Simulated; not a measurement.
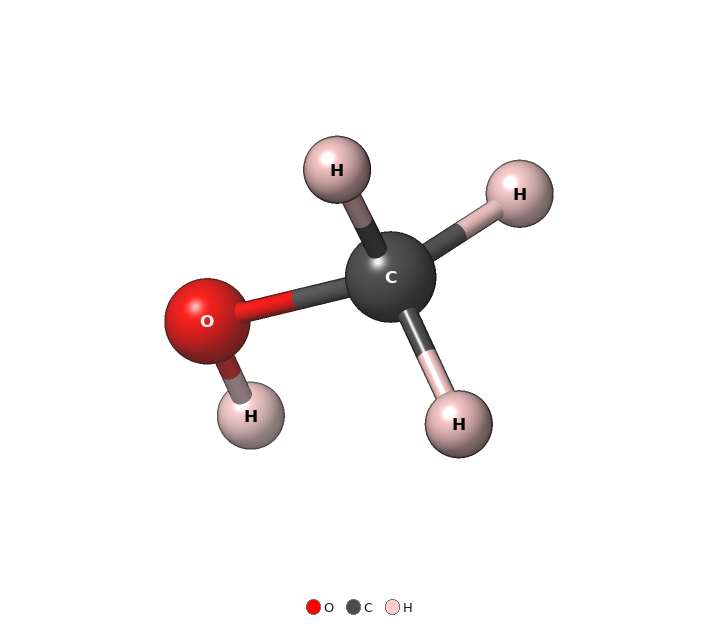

The geometry was computed by an optimisation with PBE0-D4/def2-TZVP. Method: RKS PBE0-D4/def2-TZVP.

Computed properties:

The species is CH4O.
- dipole moment: 1.67 D
- harmonic zero-point energy: 135.0 kJ/mol

The PBE0-D4/def2-TZVP vibrational analysis behind this (6 atoms in its input) needed 9.5 s of wall time on 4 threads of Arm Neoverse V2. The host was shared, so the time is rough. The program was a development build.
